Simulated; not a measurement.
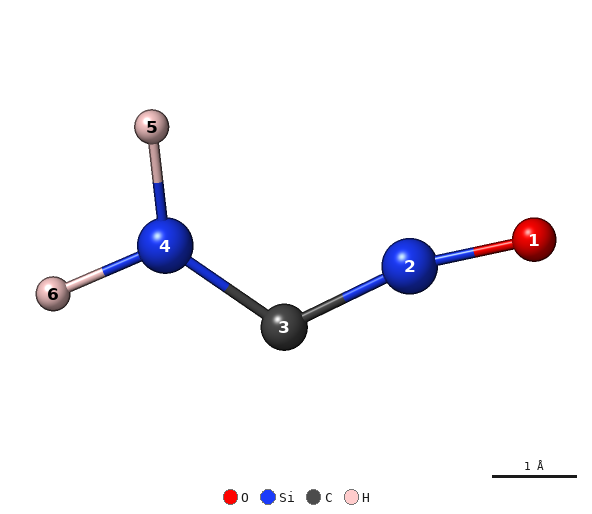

Numbered structure. The computed structure is the end point of a PBE-D4/def2-SVP optimisation. No frequency run is at hand to confirm it as a minimum.

### Describe the coordination of atom 3.

C3 has 2 neighbours (Si2 at 1.72, Si4 at 1.73 Å); the arrangement is bent.

### What is the geometry at Si4?

Si4 has 3 neighbours (C3 at 1.73, H5 at 1.51, H6 at 1.50 Å); the arrangement is trigonal planar.

Time and hardware: the calculation behind this (6 atoms in its input) needed 15 s (wall time) on 2 threads of Arm Neoverse V2. The host was shared with other jobs. The program was a development build.
